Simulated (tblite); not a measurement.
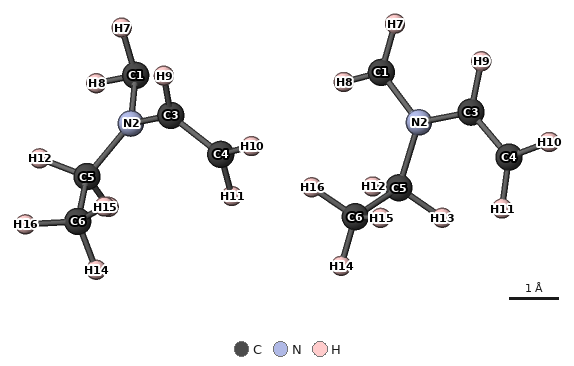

Two geometries of C5H10N (multiplicity 2), drawn at one scale. One is the start of a relaxation, the other its converged end. A ball-and-stick model, seen at a tilt.

Theory: GFN2-xTB geometry optimisation, gas phase in tblite 0.8.0. 

**Which of the two is the end point?**

The right one is the relaxed one. After 117 geometry steps the energy has fallen by 34.1 kcal/mol. The largest move after the best rigid fit is that of H12, 1.27 Å. Largest moves by element: H 1.27 Å, C 1.07 Å, N 0.03 Å. Near-neighbour distances that change, for instance: C1–N2 1.470 → 1.360 Å, C1–H7 1.137 → 1.070 Å, C1–H8 1.122 → 1.069 Å, C5–H13 1.126 → 1.093 Å. Among the angles between lasting bonds that change: H7–C1–H8 103.6° → 120.8°, N2–C1–H7 104.3° → 119.2°, N2–C3–H9 122.4° → 113.3°. Among other motions, groups turn about N2–C5 by about 75°, N2–C3 by about 70°, C5–C6 by about 60°.

The GFN2-xTB geometry optimisation behind this (16 atoms in its input) needed 0.5 s of wall time on one thread of AMD EPYC 9B14, with a peak memory of 0.18 GiB. The host was shared with other jobs.
